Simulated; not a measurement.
# Stack of 2H-MoSeTe under VSi2P4, upper layer turned by 180° in a perpendicular field, part 2 of 4

Wanted: the out-of-plane response of the stack of 2H-MoSeTe under VSi2P4, upper layer turned by 180°. A positive field points along +c.

Plane-wave DFT, PBE+U-D3(BJ), built-in PAW.

So far: Set-up; Relaxation.

### Step 2. Relaxation (continued)

Site moment by atom:

| atom | site moment (μB) |
| --- | --- |
| Te1 | 0.00 |
| Mo2 | 0.00 |
| Se3 | 0.00 |
| P4 | 0.00 |
| Si5 | 0.01 |
| P6 | -0.08 |
| V7 | 1.03 |
| P8 | -0.09 |
| Si9 | 0.01 |
| P10 | 0.00 |

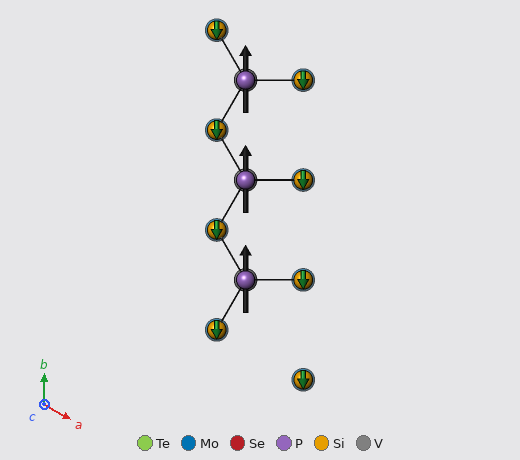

Site moment as arrows, the longest 1.03 μB. Up and down stand for the sign. Arrows give size and sign along the axis of quantisation, drawn up and down the page. Each arrow also spans its atom, so small moments look longer than they are. The two directions have two colours. Bonds to atoms that aren't drawn are left out. Te and Se lie hidden behind other atoms in this view. 1×3×1 cells are drawn. Some periodic images of atoms are drawn too.

The lattice constant a goes from 3.457 to 3.442 Å.

### Step 3. Single point, field 0

A sawtooth potential applies the field, turning back in the middle of the vacuum. With the dipole correction the typed value is the field outside the slab. The induced dipole is small, so the SCF threshold is tight.

The cell differs from the one that the last finished run ended in (c 61.029 → 34.288 Å).

input.yaml

```yaml
crystal:
  lattice:
    - [3.4416427914, 0.0, 0.0]
    - [-1.7208213957, 2.9805500881, 0.0]
    - [0.0, 0.0, 34.2884162512]
  atoms:
    - { symbol: Te, position: [0.3333333333, 0.6666666667, 0.2624793147] }
    - { symbol: Mo, position: [0.0, 0.0, 0.316529682] }
    - { symbol: Se, position: [0.3333333333, 0.6666666667, 0.3632655175] }
    - { symbol: P, position: [0.3333333333, 0.6666666667, 0.4675303401] }
    - { symbol: Si, position: [0.0, 0.0, 0.4976943996], spin: 0.01 }
    - { symbol: P, position: [0.0, 0.0, 0.5628727089], spin: -0.08 }
    - { symbol: V, position: [0.3333333333, 0.6666666667, 0.6024774638], spin: 1.03 }
    - { symbol: P, position: [0.0, 0.0, 0.642112476], spin: -0.09 }
    - { symbol: Si, position: [0.0, 0.0, 0.7073395618], spin: 0.01 }
    - { symbol: P, position: [0.3333333333, 0.6666666667, 0.7375206853] }
magnetization:
  spin_polarized: true
kpoints:
  mp_grid: { grid: [18, 18, 1] }
  band_path:
    path: [[0, 0, 0], [0.5, 0, 0], [0.33333333, 0.33333333, 0], [0, 0, 0]]
    npoints: 16
hamiltonian:
  xc: pbe
  dispersion: d3bj
  hubbard: { sites: [{ species: V, l: d, u_eff: 3.0 }] }
scf:
  occupations: { method: fermi_dirac, width: 0.02585 }
  convergence: { dr2_threshold: 1.0e-10 }
efield:
  axis: 3
  dipole_correction: true
  ramp_position: 0.97
  ramp_width: 0.06
  amplitude: 0
output:
  dos: { projected: true, e_range: [-6, 5] }
  bader: true
  write_potential: true
  write_density: true
  volumetric_format: npy
  elf: true
```

The run is started by

```bash
$ dft run input.yaml --threads 4 --pin off --max-ram 12288MiB --backend cpu --events-out ev --progress --plain --runs-dir out
```

Numbers of over 12 decimals in the logs are rounded to 6 here.

What it wrote:

```text
[...]
Crystal: 10 atoms, lattice volume = 351.730 Å³
Basis set: ecut = 420 eV, 6835 PW (Γ)
Bands: 55, of which v1, the nominal top of the filled ones, is band 44 counted from 1 (43 counted from 0)
Symmetry: 6 space group operations
k-points: 37 of 324 (time reversal used)
[...]
Starting moments: Σ|m| = 1.22 μB on 5 of 10 sites
[...]
SCF iter   1: F=—  HF=-24618.068816 eV  |F-HF|=—  |Δ(HF+E_count)|=         —  Δρ=2.63e-2 (↑2.43e-2 ↓2.63e-2)  dr2=1.09e2  dr2_m=6.89e-2  M=0.425 μB ∫|m|=1.163 μB  β_m=0.30  ethr=3.10e-3  p=0.000 e·Å  D=5.01e-7 V/Å  ΔV_dip=-0.00 eV  dr2_dipole=4.45e1  V_vac-E_F(+/−)=6.26/6.26 eV  ⟨swp⟩=9.3  Hψ=20118  notcnv=0  defer=9
efield: sawtooth ramp at fractional position 0.9700 (set: `efield.ramp_position`, or a place that a band, a saddle search or an elastic batch's reference lends), width 0.0600; the density the first Hamiltonian is built on has a dipole p = 0.000 e·Å; the dipole correction subtracts the counter field D = 5.01e-7 V/Å, which shifts the + side's vacuum level by -0.00 eV against the − side's; the planar-averaged density in the ramp window peaks in size at 3.1e-6 e/Å³
[...]
SCF iter   2: F=—  HF=-24616.521225 eV  |F-HF|=—  |Δ(HF+E_count)|=    1.55e0  Δρ=1.79e-2 (↑1.79e-2 ↓1.56e-2)  dr2=6.13e0  dr2_m=3.51e-2  M=0.845 μB ∫|m|=1.231 μB  β_m=0.30  ethr=3.10e-3  p=0.000 e·Å  D=4.66e-7 V/Å  ΔV_dip=-0.00 eV  dr2_dipole=6.35e-1  V_vac-E_F(+/−)=6.59/6.59 eV  ⟨swp⟩=2.9  Hψ=7813  notcnv=0  defer=246  κ⁻¹=1.0e0(r=1)
[...]
SCF iter  10: F=—  HF=-24615.680007 eV  |F-HF|=—  |Δ(HF+E_count)|=   1.25e-3  Δρ=6.17e-4 (↑6.17e-4 ↓3.21e-4)  dr2=1.05e-2  dr2_m=4.62e-4  M=1.003 μB ∫|m|=1.704 μB  β_m=1.20  ethr=7.71e-5  p=-0.047 e·Å  D=-2.40e-2 V/Å  ΔV_dip=0.82 eV  dr2_dipole=4.24e-3  V_vac-E_F(+/−)=5.45/4.63 eV  ⟨swp⟩=2.7  Hψ=5659  notcnv=0  defer=301
[...]
spin-set hold released at iteration 10 (site moments contracting): the magnetisation degrees of freedom join the quasi-Newton model from the next iteration; the mixer history was flushed
SCF iter  11: F=—  HF=-24615.696189 eV  |F-HF|=—  |Δ(HF+E_count)|=   1.62e-2  Δρ=1.17e-3 (↑1.17e-3 ↓6.94e-4)  dr2=1.33e-1  dr2_m=3.53e-4  M=1.007 μB ∫|m|=1.674 μB  β_m=1.20  ethr=1.21e-5  p=-0.085 e·Å  D=-4.39e-2 V/Å  ΔV_dip=1.50 eV  dr2_dipole=7.11e-2  V_vac-E_F(+/−)=5.59/4.09 eV  ⟨swp⟩=4.4  Hψ=7816  notcnv=0  defer=345  κ⁻¹=1.0e0(r=1)
density mixer auto → broyden: no gap read (density of states about μ 0.35 of a free-electron gas's, 52 screened modes)
SCF iter  12: F=—  HF=-24615.682693 eV  |F-HF|=—  |Δ(HF+E_count)|=   1.35e-2  Δρ=5.24e-4 (↑5.24e-4 ↓2.66e-4)  dr2=6.39e-3  dr2_m=8.83e-5  M=1.003 μB ∫|m|=1.683 μB  β_m=1.20  ethr=1.21e-5  p=-0.054 e·Å  D=-2.77e-2 V/Å  ΔV_dip=0.95 eV  dr2_dipole=5.19e-4  V_vac-E_F(+/−)=5.47/4.52 eV  ⟨swp⟩=3.4  Hψ=6109  notcnv=0  defer=362  κ⁻¹=1.2e-2(r=2)
[...]
SCF iter  39: F=-24615.690864 eV  HF=-24615.690864 eV  |F-HF|=7.28e-11  |Δ(HF+E_count)|=  3.64e-11  Δρ=3.35e-8 (↑1.95e-8 ↓3.35e-8)  dr2=8.83e-12  dr2_m=5.56e-13  M=1.001 μB ∫|m|=1.595 μB  ethr=1.00e-12  p=-0.047 e·Å  D=-2.43e-2 V/Å  ΔV_dip=0.83 eV  dr2_dipole=8.79e-13  V_vac-E_F(+/−)=5.40/4.56 eV  ⟨swp⟩=1.1  Hψ=8309  notcnv=0
SCF 1 converged in 39 iterations: F = -24615.690864 eV  dr2 = 8.83e-12
[...]
this state was not tested for a lower state beside it, because the mixer in use, unlike msr1, does not test its closes by its own steps (another_mixer; see scf.mixing.algorithm and scf.lower_state_search)
NSCF: frozen V_eff on 49 k-points
efield: sawtooth ramp at fractional position 0.9700 (kept from the solve that this one continues, or follows in the run), width 0.0600; the density the first Hamiltonian is built on has a dipole p = -0.047 e·Å; the dipole correction subtracts the counter field D = -2.43e-2 V/Å, which shifts the + side's vacuum level by +0.83 eV against the − side's; the planar-averaged density in the ramp window peaks in size at 3.0e-6 e/Å³
SCF converged after 39 iterations
an eigenvalue changed by more than its tolerance at an iteration that met the thresholds in force, so the SCF went on 1 time: the last check found none over its tolerance
Magnetization: 1.0012 μB (44.0006 up, 42.9994 down)
Absolute magnetization: 1.5957 μB (∫|ρ↑−ρ↓|, with the PAW one-centre terms)
[...]
Per-site moments (μB) at R_I (Å): [(0.000116875, 1.120834), (-0.00244958, 1.052991), (-0.000823632, 1.052991), (-0.00478781, 0.924040), (0.00627203, 0.921880), (-0.084251, 0.921880), (1.027837, 0.992782), (-0.084891, 0.922570), (0.00633793, 0.922570), (-0.00492404, 0.924151)]
Free energy (F): -24615.690864 eV
[...]
Internal energy: -24615.690015 eV  (E = F + TS)
E sigma→0 (E₀):  -24615.690439 eV
Entropy (-TS):   -0.000849 eV (-0.085 meV/atom)
Fermi energy:    2.990422 eV
Dipole field:    D = -0.024287 V/Å  (p = -0.047208 e·Å, saw-weighted, corrected)
Work function:   Φ+ = 5.3956 eV   Φ− = 4.5628 eV
Levels:          The Fermi level and band energies are counted from a zero that moves with the ramp; work functions are not
[...]
--- Band table (eV; the first three rows and the last of 74) ---
  k-point 0 ↑: bands = [... 40 lower, 2.1827, 2.3576, 2.3576, 2.9633, 5.5280, 5.5280, 5.6372, 5.6372, ... 7 higher]
  k-point 1 ↑: bands = [... 40 lower, 2.1746, 2.2963, 2.3110, 2.9526, 5.3941, 5.5224, 5.5505, 5.6635, ... 7 higher]
  k-point 2 ↑: bands = [... 40 lower, 2.1217, 2.1471, 2.2661, 2.8815, 5.1075, 5.2580, 5.3268, 5.4954, ... 7 higher]
  k-point 36 ↓: bands = [... 40 lower, 1.5545, 2.1614, 2.7509, 4.0006, 4.2538, 4.6847, 4.9944, 5.1015, ... 7 higher]
Occupation matrices written to <dir>
--- Bader charges: 10 sites ---
  site symbol  charge [e]  shift [e]    m [muB]
     0     Te     -0.2901     0.0003     0.0001
     1     Mo      0.8021     0.0008    -0.0031
     2     Se     -0.5121     0.0005    -0.0015
     3      P     -1.4251     0.0179    -0.0085
     4     Si      1.9284     0.0251     0.0064
     5      P     -1.1309     0.0083    -0.0757
     6      V      1.2555     0.0023     1.1631
     7      P     -1.1303     0.0083    -0.0770
     8     Si      1.9290     0.0253     0.0065
     9      P     -1.4266     0.0182    -0.0089
  estimated error of the sums over rays = 7.5e-4 e
```

It took 3.2 min on 4 threads of Arm Neoverse V1, shared host; peak memory 2.2 GiB.

Reading the cycles: dr2 is the Hartree energy of the density residual (eV), the measure of convergence; HF is the Harris–Foulkes estimate of the energy, which meets the free energy F at convergence.

This step gave:

- energy at zero smearing: -24615.6904 eV
- total moment: 1.001 μB
- work function, upper face: 5.396 eV
- work function, lower face: 4.563 eV
- dipole along the normal: -0.04721 e·Å
- step between the vacuum levels: 0.8327 eV

The electron's electrostatic potential energy less the Fermi level oscillates, so the rows of the table below give means over windows of 2 Å about each position, cut where the curve ends. Its maxima inside the range that stand out by 2 % of the span (Å: eV): 14.1: 2.23, 18.9: -4.40, 22.6: -4.38. Its minima: 10.9: -8.58, 16.6: -8.03, 20.7: -7.90, 24.7: -7.97.

Running mean over a fixed 2.7 Å (it still follows the layers) of the planar mean; the ramp of the sawtooth is left out. Table of electron's electrostatic potential energy less the Fermi level by z; means over each step:

| z (Å) | electron's electrostatic potential energy less the Fermi level (eV) |
| --- | --- |
| 4 | 4.56 |
| 6 | 4.29 |
| 8 | 0.481 |
| 10 | -6.68 |
| 12 | -5.73 |
| 14 | 1.11 |
| 16 | -5.69 |
| 18 | -5.36 |
| 20 | -6.90 |
| 22 | -5.75 |
| 24 | -6.43 |
| 26 | -2.39 |
| 28 | 5.05 |
| 30 | 5.39 |

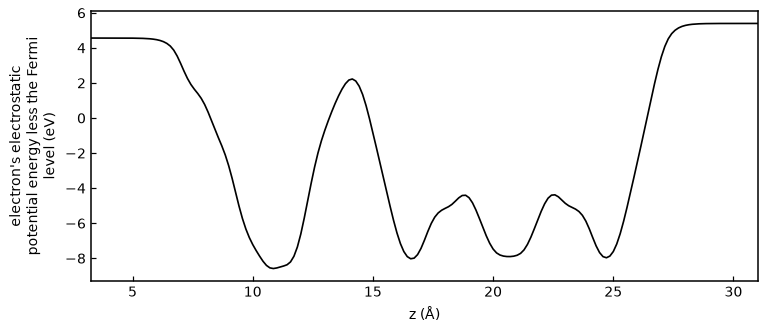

Electron's electrostatic potential energy less the Fermi level, plotted against z.

The density of states has structure finer than the step of the table below, so its rows give means over 0.5 eV, whole bins alone (the curve runs from -6 to 1.99 eV). Peaks (eV: height): total -3.74: 16.6, -2.17: 16.3, -1.56: 13.1, -1.48: 17.5, -1.20: 13.0, -1.12: 14.8, 1.97: 14.0; up -5.04: 6.15, -3.74: 11.1, -2.58: 7.01, -2.17: 12.3, -1.78: 6.62, -1.56: 9.65, -1.20: 9.29; down -4.95: 6.57, -4.70: 5.85, -3.71: 5.69, -2.14: 7.25, -1.48: 9.83, -1.12: 8.35, 1.97: 8.40.

Density of states against energy, zero at the Fermi level; means over each step; values in states/eV a cell:

| energy (eV) | total | up | down |
| --- | --- | --- | --- |
| -5.5 | 1.84 | 0.962 | 0.875 |
| -5.0 | 5.96 | 3.06 | 2.90 |
| -4.5 | 5.53 | 2.74 | 2.79 |
| -4.0 | 5.58 | 2.83 | 2.75 |
| -3.5 | 6.30 | 3.33 | 2.97 |
| -3.0 | 7.25 | 3.72 | 3.53 |
| -2.5 | 7.48 | 3.85 | 3.63 |
| -2.0 | 8.22 | 4.57 | 3.65 |
| -1.5 | 9.22 | 4.98 | 4.24 |
| -1.0 | 9.27 | 4.88 | 4.39 |
| -0.5 | 4.20 | 1.93 | 2.27 |
| 0.0 | 0.599 | 0.356 | 0.243 |
| 0.5 | 0.991 | 0.704 | 0.288 |
| 1.0 | 3.09 | 1.63 | 1.46 |
| 1.5 | 6.66 | 3.65 | 3.01 |

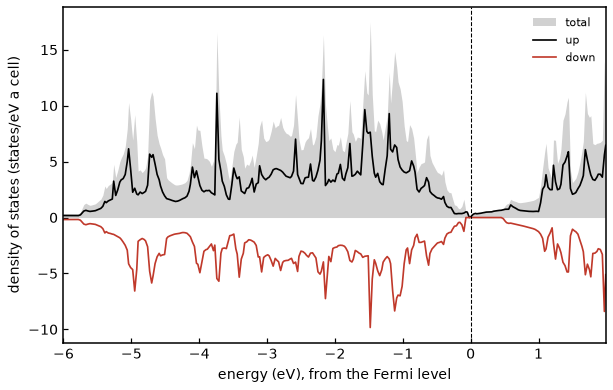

Density of states against energy. Down spins are drawn negative.

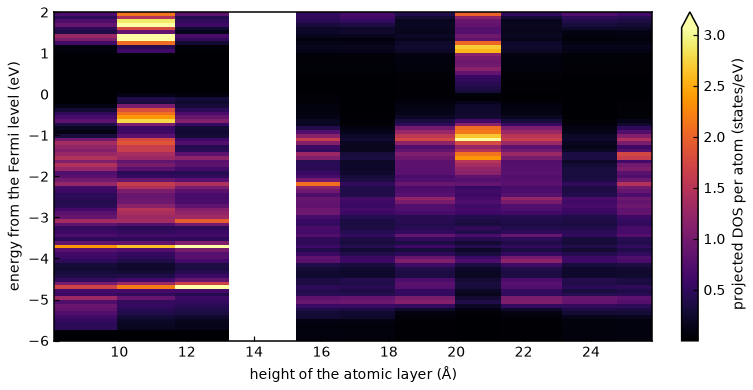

Projected DOS per atom over height of the atomic layer and energy from the Fermi level. Layers: Te Mo Se P Si P V P Si P from below.

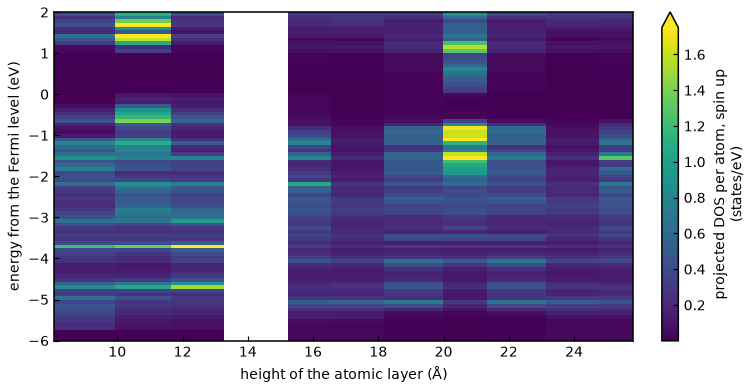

Projected DOS per atom, spin up over height of the atomic layer and energy from the Fermi level. Layers: Te Mo Se P Si P V P Si P from below.

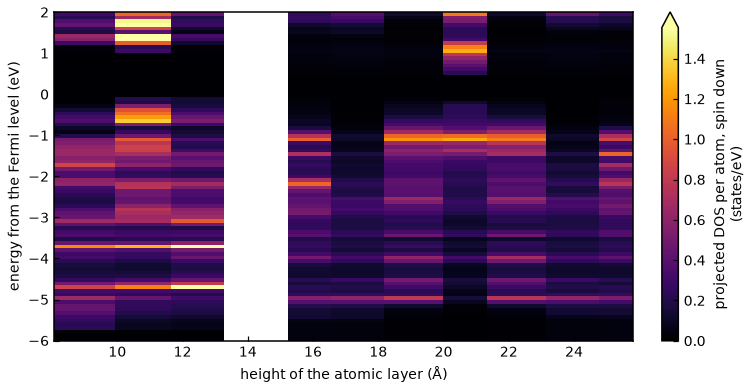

Projected DOS per atom, spin down over height of the atomic layer and energy from the Fermi level. Layers: Te Mo Se P Si P V P Si P from below.

Deep bands are left out, so band numbers here count from the lowest band kept and differ from the log's. The electronic bands at the labelled points (eV, zero at the Fermi level; # counts the bands kept):

| point | up #18 | up #19 | up #20 | up #21 | down #17 | down #18 | down #19 | down #20 |
| --- | --- | --- | --- | --- | --- | --- | --- | --- |
| Γ | -0.63 | -0.63 | -0.03 | 2.54 | -0.18 | -0.18 | -0.10 | 1.75 |
| M | -0.78 | -0.78 | -0.66 | 0.60 | -0.78 | -0.66 | -0.63 | 0.47 |
| K | -0.83 | -0.65 | -0.24 | -0.01 | -1.44 | -0.83 | -0.24 | 1.01 |
| Γ | -0.63 | -0.63 | -0.03 | 2.54 | -0.18 | -0.18 | -0.10 | 1.75 |

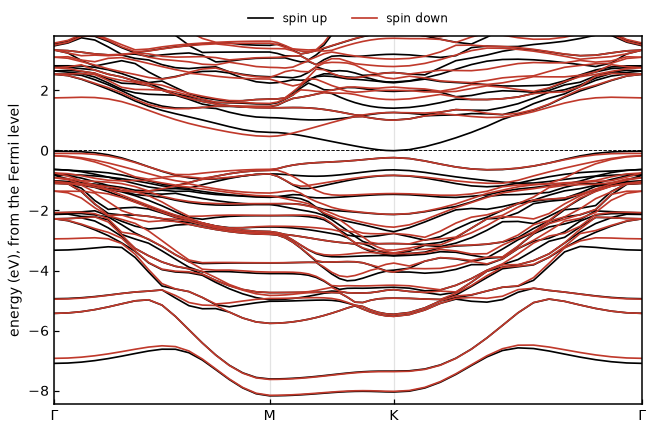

Electronic bands along the path; the two colours are the two spins.

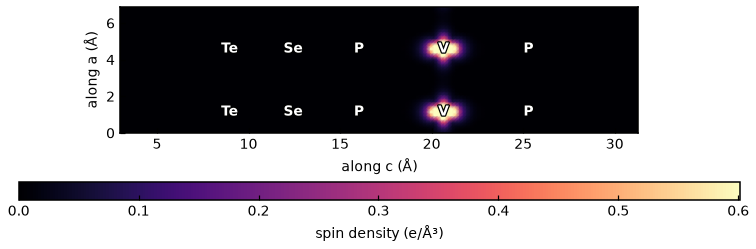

Spin density in the ca plane at fractional y = 0.667, with atoms of Te and Se and P and V within 0.2 Å of it. The far vacuum is left out of the map.

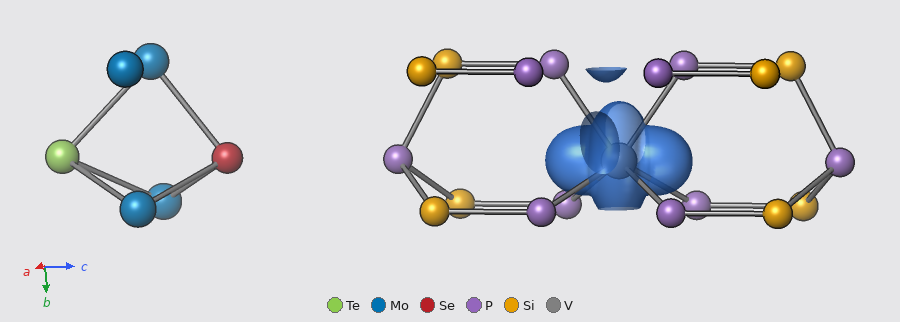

Surface of spin density = 0.032 e/Å³, which holds about 70 % of the integral of its size. Bonds to atoms that aren't drawn are left out.

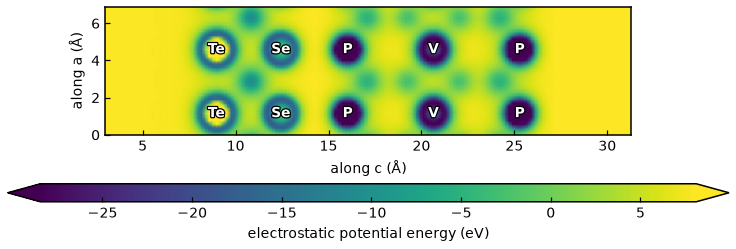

Electrostatic potential energy in the ca plane at fractional y = 0.667, with atoms of Te and Se and P and V within 0.2 Å of it. With pseudopotentials it is smooth inside the atoms' cores, unlike the true potential. The far vacuum is left out of the map.

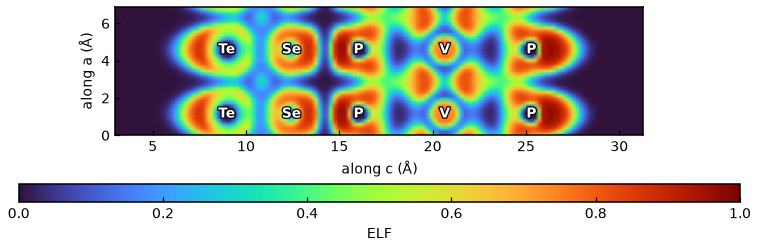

ELF in the ca plane at fractional y = 0.667, with atoms of Te and Se and P and V within 0.2 Å of it. It is the smooth field of the valence electrons, not physical close to the nuclei. The far vacuum is left out of the map.

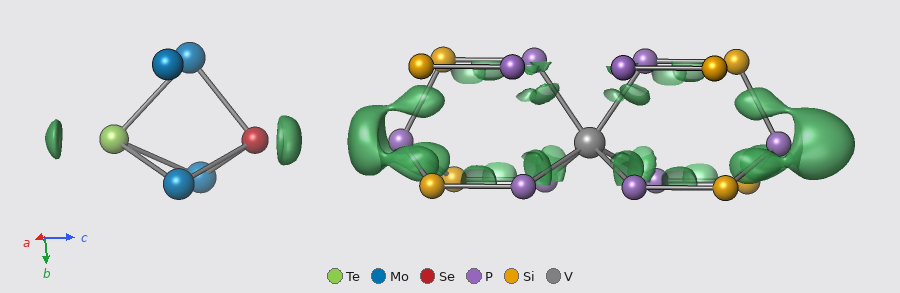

Surface of ELF = 0.85. Bonds to atoms that aren't drawn are left out.

The work function of the upper face is 5.40 eV.

### Step 4. Single point, field 0.05 V/Å

input.yaml, as its differences from that of step 3:

```diff
@@ -35,6 +35,4 @@
   ramp_width: 0.06
-  amplitude: 0
+  amplitude: 0.05
 output:
-  dos: { projected: true, e_range: [-6, 5] }
-  bader: true
   write_potential: true
@@ -42,2 +40 @@
   volumetric_format: npy
-  elf: true
```

What it wrote:

```text
[...]
Crystal: 10 atoms, lattice volume = 351.730 Å³
Basis set: ecut = 420 eV, 6835 PW (Γ)
Bands: 55, of which v1, the nominal top of the filled ones, is band 44 counted from 1 (43 counted from 0)
Symmetry: 6 space group operations
k-points: 37 of 324 (time reversal used)
[...]
Starting moments: Σ|m| = 1.22 μB on 5 of 10 sites
[...]
k-point 1 ↑: bands = [... 40 lower, 2.1808, 2.3069, 2.3216, 2.9373, 5.3748, 5.5293, 5.5295, 5.6730, ... 7 higher]
  k-point 2 ↑: bands = [... 40 lower, 2.1250, 2.1564, 2.2763, 2.8662, 5.0935, 5.2674, 5.3263, 5.4705, ... 7 higher]
  k-point 36 ↓: bands = [... 40 lower, 1.5635, 2.1712, 2.7273, 3.9781, 4.2574, 4.6899, 4.9757, 5.1087, ... 7 higher]
Occupation matrices written to <dir>
[key lines of the parts left out:]
SCF converged after 36 iterations
Magnetization: 1.0009 μB (44.0005 up, 42.9995 down)
Free energy (F): -24615.689780 eV
Fermi energy:    2.986249 eV
Dipole field:    D = 0.001952 V/Å  (p = 0.003795 e·Å, saw-weighted, corrected)
```

Run time: 2.7 min. Hardware: 4 threads; peak memory 2.2 GiB; 10 min of CPU time.

The dipole is 0.00380 e·Å, 0.0510 e·Å from its value without field, and the gap 0.045 eV.

(Continued in part 3 of 4.)

[Logs are printed without paths, hosts, clocks, repeated set-up lines and the standing remarks that a program may print on its own settings, such as how far it seeks lower states.]

[Hosts, paths, dates, database ids (printed as entryN), source tags and the programs' standing remarks are cut or masked in the printed files.]

[Maps of the electrostatic potential energy from the program leave out the sawtooth potential of an applied field or a dipole correction, so their vacuum need not be flat; planar profiles and work functions include it.]
